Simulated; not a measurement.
# Run report: Hf32LiO64 (charge +1), single-point calculation (part 1 of 2)

- system: Hf32LiO64 (defect cell, 97 atoms in the cell, total charge +1)
- method: DFT, HSE06, PAW, plane waves (unnamed code)

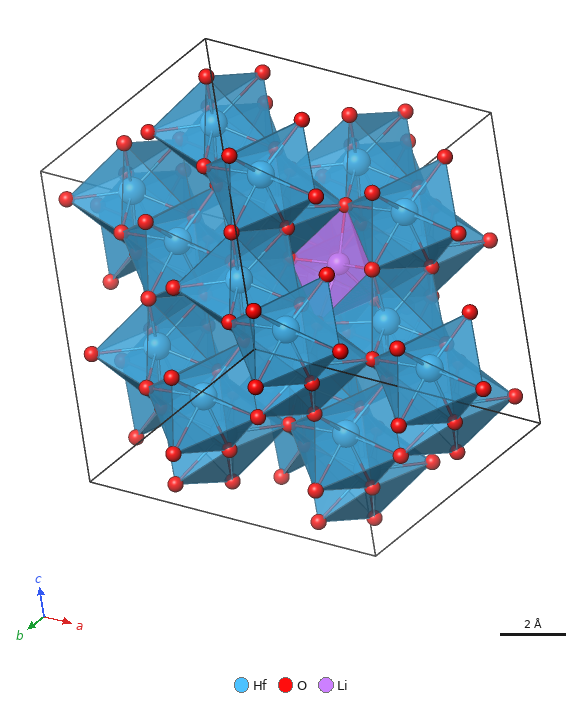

**Figure 1.** The structure (polyhedral view of the cell of the calculation, seen at an oblique angle; polyhedra are completed across the faces of the cell). An atom can appear more than once, as a periodic image.

Input:
```yaml
crystal:
  lattice:
    - [10.192033, 0.000000, -0.028122]
    - [0.000000, 10.353053, 0.000000]
    - [-1.730651, 0.000000, 10.398275]
  atoms:
    - { symbol: Hf, position: [0.139054, 0.020236, 0.105019] }
    - { symbol: Hf, position: [0.137638, 0.020773, 0.604018] }
    - { symbol: Hf, position: [0.139687, 0.521733, 0.104662] }
    - { symbol: Hf, position: [0.136433, 0.522751, 0.604163] }
    - { symbol: Hf, position: [0.640274, 0.018152, 0.099292] }
    - { symbol: Hf, position: [0.640362, 0.019710, 0.603131] }
    - { symbol: Hf, position: [0.638333, 0.521660, 0.103439] }
    - { symbol: Hf, position: [0.639236, 0.526146, 0.605299] }
    - { symbol: Hf, position: [0.361845, 0.270454, 0.147919] }
    - { symbol: Hf, position: [0.349829, 0.271572, 0.652959] }
    - { symbol: Hf, position: [0.361877, 0.772190, 0.146430] }
    - { symbol: Hf, position: [0.360554, 0.772132, 0.646204] }
    - { symbol: Hf, position: [0.864894, 0.271424, 0.141630] }
    - { symbol: Hf, position: [0.861719, 0.270106, 0.645179] }
    - { symbol: Hf, position: [0.862547, 0.770358, 0.145711] }
    - { symbol: Hf, position: [0.861597, 0.771699, 0.646121] }
    - { symbol: Hf, position: [0.360731, 0.479018, 0.396183] }
    - { symbol: Hf, position: [0.360459, 0.479833, 0.898417] }
    - { symbol: Hf, position: [0.362919, 0.980063, 0.397102] }
    - { symbol: Hf, position: [0.361268, 0.978385, 0.896396] }
    - { symbol: Hf, position: [0.861290, 0.477993, 0.395699] }
    - { symbol: Hf, position: [0.861396, 0.479571, 0.895109] }
    - { symbol: Hf, position: [0.863262, 0.976219, 0.394912] }
    - { symbol: Hf, position: [0.861410, 0.978620, 0.894936] }
    - { symbol: Hf, position: [0.138448, 0.228583, 0.355064] }
    - { symbol: Hf, position: [0.136258, 0.228611, 0.857488] }
    - { symbol: Hf, position: [0.139611, 0.728404, 0.354324] }
    - { symbol: Hf, position: [0.138618, 0.728840, 0.854546] }
    - { symbol: Hf, position: [0.648695, 0.224086, 0.339998] }
    - { symbol: Hf, position: [0.637468, 0.230269, 0.852764] }
    - { symbol: Hf, position: [0.638321, 0.728485, 0.353183] }
    - { symbol: Hf, position: [0.637690, 0.728837, 0.854423] }
    - { symbol: O, position: [0.038635, 0.170527, 0.169122] }
    - { symbol: O, position: [0.036392, 0.169716, 0.670265] }
    - { symbol: O, position: [0.036932, 0.668947, 0.170318] }
    - { symbol: O, position: [0.035226, 0.669646, 0.670135] }
    - { symbol: O, position: [0.536607, 0.166234, 0.166843] }
    - { symbol: O, position: [0.533568, 0.174183, 0.665428] }
    - { symbol: O, position: [0.535301, 0.668301, 0.171050] }
    - { symbol: O, position: [0.534474, 0.668915, 0.670987] }
    - { symbol: O, position: [0.464459, 0.418497, 0.082001] }
    - { symbol: O, position: [0.463313, 0.416424, 0.580975] }
    - { symbol: O, position: [0.465354, 0.917902, 0.077989] }
    - { symbol: O, position: [0.465620, 0.919933, 0.580193] }
    - { symbol: O, position: [0.964994, 0.420179, 0.079079] }
    - { symbol: O, position: [0.960416, 0.419952, 0.579454] }
    - { symbol: O, position: [0.963461, 0.919427, 0.079949] }
    - { symbol: O, position: [0.964216, 0.918628, 0.579261] }
    - { symbol: O, position: [0.469063, 0.328573, 0.334857] }
    - { symbol: O, position: [0.461470, 0.331075, 0.831275] }
    - { symbol: O, position: [0.466484, 0.835044, 0.329059] }
    - { symbol: O, position: [0.463729, 0.831154, 0.829409] }
    - { symbol: O, position: [0.962926, 0.329274, 0.329592] }
    - { symbol: O, position: [0.961603, 0.329399, 0.830316] }
    - { symbol: O, position: [0.964858, 0.828839, 0.330038] }
    - { symbol: O, position: [0.964360, 0.831249, 0.829375] }
    - { symbol: O, position: [0.037017, 0.079310, 0.419061] }
    - { symbol: O, position: [0.035690, 0.079913, 0.920401] }
    - { symbol: O, position: [0.034824, 0.579866, 0.419376] }
    - { symbol: O, position: [0.036566, 0.580637, 0.919912] }
    - { symbol: O, position: [0.536316, 0.090250, 0.423495] }
    - { symbol: O, position: [0.536057, 0.080218, 0.916454] }
    - { symbol: O, position: [0.534284, 0.582525, 0.421849] }
    - { symbol: O, position: [0.535143, 0.581216, 0.920986] }
    - { symbol: O, position: [0.225790, 0.379436, 0.242598] }
    - { symbol: O, position: [0.218590, 0.381458, 0.743482] }
    - { symbol: O, position: [0.224360, 0.879151, 0.241171] }
    - { symbol: O, position: [0.223458, 0.879964, 0.740253] }
    - { symbol: O, position: [0.725556, 0.377364, 0.237131] }
    - { symbol: O, position: [0.722220, 0.379985, 0.737853] }
    - { symbol: O, position: [0.723951, 0.877574, 0.239211] }
    - { symbol: O, position: [0.723504, 0.878642, 0.739799] }
    - { symbol: O, position: [0.276657, 0.128908, 0.011694] }
    - { symbol: O, position: [0.276205, 0.130405, 0.512053] }
    - { symbol: O, position: [0.276673, 0.629398, 0.010724] }
    - { symbol: O, position: [0.275579, 0.628568, 0.510258] }
    - { symbol: O, position: [0.776602, 0.130079, 0.006030] }
    - { symbol: O, position: [0.778947, 0.128013, 0.505441] }
    - { symbol: O, position: [0.776319, 0.629285, 0.009508] }
    - { symbol: O, position: [0.775929, 0.628416, 0.509812] }
    - { symbol: O, position: [0.277386, 0.121136, 0.261724] }
    - { symbol: O, position: [0.274661, 0.121965, 0.762107] }
    - { symbol: O, position: [0.277575, 0.621210, 0.260706] }
    - { symbol: O, position: [0.276156, 0.621390, 0.760060] }
    - { symbol: O, position: [0.781450, 0.116293, 0.253177] }
    - { symbol: O, position: [0.773938, 0.120664, 0.756743] }
    - { symbol: O, position: [0.776049, 0.619309, 0.259882] }
    - { symbol: O, position: [0.776075, 0.621909, 0.759758] }
    - { symbol: O, position: [0.222027, 0.371131, 0.492982] }
    - { symbol: O, position: [0.223662, 0.370153, 0.992854] }
    - { symbol: O, position: [0.225005, 0.871369, 0.490368] }
    - { symbol: O, position: [0.223654, 0.870738, 0.990825] }
    - { symbol: O, position: [0.715737, 0.365567, 0.489147] }
    - { symbol: O, position: [0.723654, 0.371409, 0.988216] }
    - { symbol: O, position: [0.723294, 0.871111, 0.489869] }
    - { symbol: O, position: [0.724037, 0.870600, 0.989003] }
    - { symbol: Li, position: [0.545005, 0.278478, 0.524114] }
  symmetry: { detect: false }
kpoints:
  mp_grid: { grid: [1, 1, 1], shift: [0.25, 0.25, 0.25] }
hamiltonian:
  xc: hse06
total_charge: 1
scf:
  occupations: { method: fermi_dirac, width: 0.01 }
output:
  forces: true
  eigenvalues: true
  populations: true
  charged_corrections: { epsilon: 18 }
  eigenstates: { kpoints: [[0.25, 0.25, 0.25]], e_range: [-6.0, 6.0], localisation: true }
```

Hardware: 1 × NVIDIA H100 80GB HBM3, 4 threads of AMD EPYC, 65 GiB of memory available, shared host.

Run as:
```bash
dft run in.yaml --threads 4 --pin off --max-ram 61750MiB --runs-dir r --events-out ev --progress --plain --backend cuda --devices 0, --max-vram 37GiB
```

Log:
```
Pseudopotentials: kind: paw
Functional definition: HSE06
  parameter a = 0.25
  parameter omega = 0.11/bohr
  exchange = pbe_x - a*pbe_x_sr(omega) + a*exact_x_sr(omega)
  correlation = pbe_c
Crystal: 97 atoms, lattice volume = 1096.708 Å³
Basis set: ecut = 420 eV, 21483 PW (Γ), exchange–correlation on 144×144×144 points (8 copies of the dense FFT grid, shifted against one another)
Bands: 731, of which v1, the nominal top of the filled ones, is band 609 counted from 1 (608 counted from 0)
Symmetry: 1 space group operations
k-points: 1
Non-local potential: Hf, projectors of the file, l = 0: 3, l = 1: 2, l = 2: 2, l = 3: 3
Non-local potential: O, projectors of the file, l = 0: 2, l = 1: 2, l = 2: 1
Non-local potential: Li, projectors of the file, l = 0: 3, l = 1: 2, l = 2: 1
PAW form: soft (Blöchl's): semilocal exchange-correlation on the pseudo side does not see the compensation charge
PAW frozen core: Hf, regenerated for the run's functional, and the local potential with it (the file was generated under x = pbe(κ = 0.804, μ = 0.2195149727645171), c = pbe(β = 0.06672455060314922))
PAW frozen core: O, regenerated for the run's functional, and the local potential with it (the file was generated under x = pbe(κ = 0.804, μ = 0.2195149727645171), c = pbe(β = 0.06672455060314922))
PAW one-centre angular grid: Hf, 590 points (default); XC on 64 Gauss nodes
PAW one-centre angular grid: O, 110 points (default); XC on 96 Gauss nodes
PAW one-centre angular grid: Li, 110 points (default); XC on 96 Gauss nodes
Initial density: superposition of atomic densities (neutral atoms scaled as one to the charged cell's electrons: chi_scale 0, normalization atom), corrected by the library's trained network
Initial wavefunctions: pseudopotential atomic-orbital guess
Functional: x = pbe(κ = 0.804, μ = 0.2195149727645171), c = pbe(β = 0.06672455060314922), warm-up for x = pbe(κ = 0.804, μ = 0.2195149727645171) + 0.25 (exact − pbe) at short range (hse, ω = 0.20786987370883472 Å⁻¹), c = pbe(β = 0.06672455060314922); HSE06 as pw.x's `hse` composes it (authors' and Libxc's form: `xc: wpbeh`)
SCF iter   1: F=—  HF=-539794.881020 eV  |F-HF|=—  |Δ(HF+E_count)|=         —  Δρ=5.80e-3  dr2=3.10e-1  ethr=1.77e-3  ⟨swp⟩=7.0  Hψ=2880  notcnv=0
preconditioner: auto → none  [insulator: Δε(μ)=4.329 eV  Ē_g=18.204 eV  σ=0.010 eV  W_gap=1.00  n_scr=410 (ndim 8)  ℏωp=38.1 eV  f_vac=0.071  D(μ)=0.00/eV (n_scr^D=0)]
SCF iter   2: F=—  HF=-539794.840636 eV  |F-HF|=—  |Δ(HF+E_count)|=   4.04e-2  Δρ=3.16e-3  dr2=9.76e-2  ethr=2.55e-5  ⟨swp⟩=9.0  Hψ=2476  notcnv=0  defer=1
SCF iter   3: F=—  HF=-539794.814006 eV  |F-HF|=—  |Δ(HF+E_count)|=   2.66e-2  Δρ=1.22e-3  dr2=1.13e-2  ethr=8.01e-6  ⟨swp⟩=8.0  Hψ=2201  notcnv=0  defer=2
SCF iter   4: F=—  HF=-539794.815238 eV  |F-HF|=—  |Δ(HF+E_count)|=   1.23e-3  Δρ=5.90e-4  dr2=3.00e-3  ethr=9.29e-7  ⟨swp⟩=8.0  Hψ=2003  notcnv=0  defer=8
iter 5 solved again at ethr=1.94e-8 eV; its pass at ethr=2.47e-7 eV (dr2=2.36e-4 eV) is discarded
SCF iter   5: F=-539794.816086 eV  HF=-539794.815565 eV  |F-HF|=5.20e-4  |Δ(HF+E_count)|=   3.28e-4  Δρ=2.41e-4  dr2=2.37e-4  ethr=1.94e-8  ⟨swp⟩=5.0  Hψ=3327  notcnv=0  defer=5
SCF 1 stopped early in 5 iterations: F = -539794.816086 eV  dr2 = 2.37e-4
  greatest PAW one-centre occupation: 1.000 electrons in one spin orbital (limit 2), on the Li atom at site 96 (counted from 0), in its partial waves of l = 0
Initial density: handed on by an earlier stage of this run
Initial wavefunctions: those handed on with the density
Functional: x = pbe(κ = 0.804, μ = 0.2195149727645171) + 0.25 (exact − pbe) at short range (hse, ω = 0.20786987370883472 Å⁻¹), c = pbe(β = 0.06672455060314922); HSE06 as pw.x's `hse` composes it (authors' and Libxc's form: `xc: wpbeh`)
Exchange kernel: α = 0.2500, screened, ω = 0.2079 Å⁻¹, Wigner–Seitz truncation, v(0) = 921.5191 eV·Å³, q-mesh 1×1×1, nearest image of the exchange supercell L = 10.19 Å, pair-density grid 50×50×50, without the augmentation charges, whose exchange is taken in its separable form (sized by the pseudopotential files, 72×72×72 at the most)
Frozen-core exchange: fock
SCF iter   1: F=—  HF=-539802.459966 eV  |F-HF|=—  |Δ(HF+E_count)|=         —  Δρ=1.10e-2  dr2=1.46e0  ethr=1.94e-7  ⟨swp⟩=7.0  Hψ=3947  notcnv=0
preconditioner: auto → none  [insulator: Δε(μ)=6.149 eV  Ē_g=21.618 eV  σ=0.010 eV  W_gap=1.00  n_scr=410 (ndim 8)  ℏωp=38.1 eV  f_vac=0.074  D(μ)=0.00/eV (n_scr^D=0)]
SCF iter   2: F=—  HF=-539800.755997 eV  |F-HF|=—  |Δ(HF+E_count)|=    1.70e0  Δρ=7.60e-3  dr2=3.99e-1  ethr=1.94e-7  ⟨swp⟩=6.0  Hψ=3653  notcnv=0
SCF iter   3: F=—  HF=-539800.653598 eV  |F-HF|=—  |Δ(HF+E_count)|=   1.02e-1  Δρ=2.26e-3  dr2=9.44e-2  ethr=1.94e-7  ⟨swp⟩=5.0  Hψ=3144  notcnv=0
SCF iter   4: F=—  HF=-539801.247173 eV  |F-HF|=—  |Δ(HF+E_count)|=   5.94e-1  Δρ=1.73e-3  dr2=3.55e-2  ethr=1.94e-7  ⟨swp⟩=5.0  Hψ=3114  notcnv=0
SCF iter   5: F=—  HF=-539801.227634 eV  |F-HF|=—  |Δ(HF+E_count)|=   1.95e-2  Δρ=7.49e-4  dr2=6.91e-3  ethr=1.94e-7  ⟨swp⟩=5.0  Hψ=2843  notcnv=0
SCF iter   6: F=—  HF=-539801.226061 eV  |F-HF|=—  |Δ(HF+E_count)|=   1.57e-3  Δρ=1.89e-4  dr2=8.31e-4  ethr=1.94e-7  ⟨swp⟩=4.0  Hψ=1976  notcnv=0
SCF iter   7: F=—  HF=-539801.232836 eV  |F-HF|=—  |Δ(HF+E_count)|=   6.77e-3  Δρ=2.33e-4  dr2=6.73e-4  ethr=1.39e-8  ⟨swp⟩=5.0  Hψ=2677  notcnv=0
SCF iter   8: F=-539801.232569 eV  HF=-539801.232639 eV  |F-HF|=7.01e-5  |Δ(HF+E_count)|=   1.97e-4  Δρ=5.90e-5  dr2=8.39e-5  ethr=1.39e-8  ⟨swp⟩=4.0  Hψ=1826  notcnv=0
SCF 2 stopped early in 8 iterations: F = -539801.232569 eV  dr2 = 8.39e-5
  Residual-converged pass: ⟨swp⟩=4.0  Hψ=2175  notcnv=0  max |occ|·‖R‖ = 5.3e-6 eV (tolerance 6.7e-6 eV)  dr2=8.63e-5  dr2_onsite=2.87e-6  max |Δocc| = 0.0e0
  greatest PAW one-centre occupation: 1.003 electrons in one spin orbital (limit 2), on the Hf atom at site 4 (counted from 0), in its partial waves of l = 0
hybrid outer 1: dexx = +6.091e-1 eV, tail = 1.62e-2 eV
SCF iter   1: F=—  HF=-539801.203430 eV  |F-HF|=—  |Δ(HF+E_count)|=         —  Δρ=1.40e-4  dr2=1.27e-4  ethr=6.67e-6  ⟨swp⟩=5.0  Hψ=1480  notcnv=0
preconditioner: auto → none  [insulator: Δε(μ)=5.970 eV  Ē_g=21.369 eV  σ=0.010 eV  W_gap=1.00  n_scr=410 (ndim 8)  ℏωp=38.1 eV  f_vac=0.080  D(μ)=0.00/eV (n_scr^D=0)]
SCF iter   2: F=—  HF=-539801.203568 eV  |F-HF|=—  |Δ(HF+E_count)|=   1.38e-4  Δρ=6.29e-5  dr2=2.82e-5  ethr=9.65e-9  ⟨swp⟩=5.0  Hψ=2505  notcnv=0
SCF iter   3: F=—  HF=-539801.203566 eV  |F-HF|=—  |Δ(HF+E_count)|=   2.10e-6  Δρ=2.80e-5  dr2=3.66e-6  ethr=1.97e-9  ⟨swp⟩=4.0  Hψ=1580  notcnv=0
SCF iter   4: F=—  HF=-539801.203577 eV  |F-HF|=—  |Δ(HF+E_count)|=   1.11e-5  Δρ=1.84e-5  dr2=1.50e-6  ethr=2.32e-10  ⟨swp⟩=6.0  Hψ=2388  notcnv=0  defer=11
SCF iter   5: F=-539801.203577 eV  HF=-539801.203577 eV  |F-HF|=2.21e-9  |Δ(HF+E_count)|=   2.89e-7  Δρ=6.61e-6  dr2=1.51e-7  ethr=1.21e-10  ⟨swp⟩=6.0  Hψ=1631  notcnv=0
SCF 3 stopped early in 5 iterations: F = -539801.203577 eV  dr2 = 1.51e-7
  Residual-converged pass: ⟨swp⟩=2.0  Hψ=2280  notcnv=0  max |occ|·‖R‖ = 6.5e-6 eV (tolerance 6.7e-6 eV)  dr2=1.54e-7  dr2_onsite=3.69e-8  max |Δocc| = 0.0e0
hybrid outer 2: dexx = +6.837e-5 eV, tail = 2.16e-6 eV, Δε = 8.59e-3 eV (about 2.44e-4 eV left of the loop's levels), ΔF = 6.22e-3 eV/Å (tail 2.85e-3)
SCF iter   1: F=—  HF=-539801.203570 eV  |F-HF|=—  |Δ(HF+E_count)|=         —  Δρ=5.41e-6  dr2=2.24e-7  ethr=8.85e-10  ⟨swp⟩=19.0  Hψ=2027  notcnv=0
preconditioner: auto → none  [insulator: Δε(μ)=5.971 eV  Ē_g=21.370 eV  σ=0.010 eV  W_gap=1.00  n_scr=410 (ndim 8)  ℏωp=38.1 eV  f_vac=0.080  D(μ)=0.00/eV (n_scr^D=0)]
SCF iter   2: F=—  HF=-539801.203570 eV  |F-HF|=—  |Δ(HF+E_count)|=   7.61e-8  Δρ=1.11e-6  dr2=1.21e-8  ethr=2.00e-11 (applied; sched 1.74e-11)  ⟨swp⟩=4.0  Hψ=1815  notcnv=0
SCF iter   3: F=—  HF=-539801.203570 eV  |F-HF|=—  |Δ(HF+E_count)|=   4.20e-8  Δρ=8.52e-7  dr2=5.88e-9  ethr=8.08e-12 (applied; sched 1.00e-12)  ⟨swp⟩=10.0  Hψ=1445  notcnv=0
SCF iter   4: F=-539801.203570 eV  HF=-539801.203570 eV  |F-HF|=3.49e-10  |Δ(HF+E_count)|=   1.40e-9  Δρ=1.79e-7  dr2=2.59e-10  ethr=8.16e-12 (applied; sched 1.00e-12)  ⟨swp⟩=8.0  Hψ=1351  notcnv=0
SCF 4 converged in 4 iterations: F = -539801.203570 eV  dr2 = 2.59e-10
  Residual-converged pass: ⟨swp⟩=3.0  Hψ=1572  notcnv=0  max |occ|·‖R‖ = 1.7e-6 eV (tolerance 1.8e-6 eV)  dr2=2.61e-10  dr2_onsite=1.27e-10  max |Δocc| = 0.0e0
```

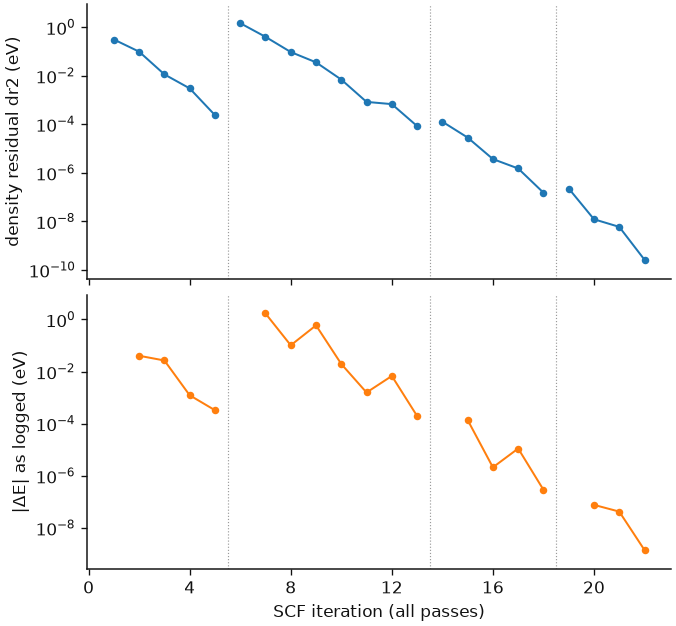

**Figure 2.** Convergence of the self-consistent field: density residual dr2 and size of the energy change against the SCF iteration. The run starts with a semilocal functional; after that each stretch between dotted lines is one SCF of the hybrid functional between two exact rebuilds of the exchange operator by the outer loop. Early passes are stopped at a loose threshold. The passes take 5, 8, 5 and 4 iterations.

Time and hardware: the HSE06 single point behind this (97 atoms in its input) took 2.2 min on one NVIDIA H100 GPU, with 4 threads of AMD EPYC 7R13. The machine was shared with other jobs. The unnamed code was a development build.
